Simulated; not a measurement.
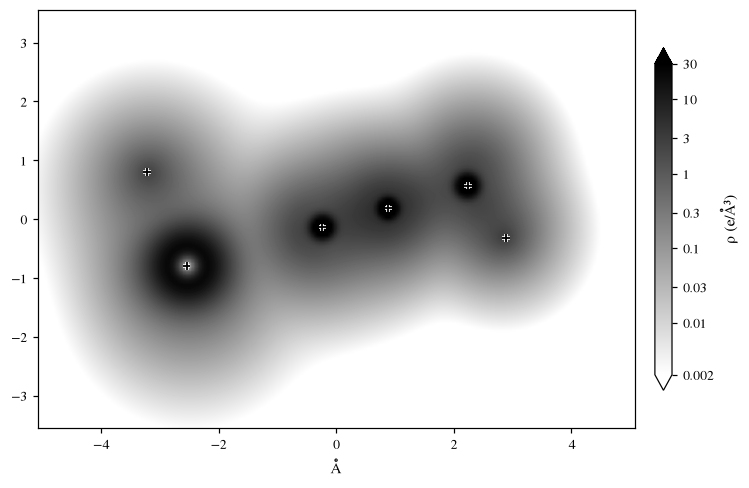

The electron density on a plane through atoms (crosses mark nuclei in the plane).

Theory: RKS PBE0-D4/def2-TZVP.

Candidates:
A. FH$_{3}$Sn
B. CHCuOS
C. C$_{2}$H$_{6}$InN

Which system is this?

Answer. Candidate C: C$_{2}$H$_{6}$InN on the plane of atoms C2, In1 and H8, which holds In, C, N and H. C–N (1.17 Å): ρ at the midpoint is about 3.4 e/Å³. C–In (2.40 Å): the density is about 0.35 e/Å³ at the midpoint.

Time and hardware: 3 timed runs behind this (PBE0-D4/def2-TZVP single point) needed 1.1 to 2.6 s of wall time each, on 4 threads of Arm Neoverse V2. Shared hosts; development build.
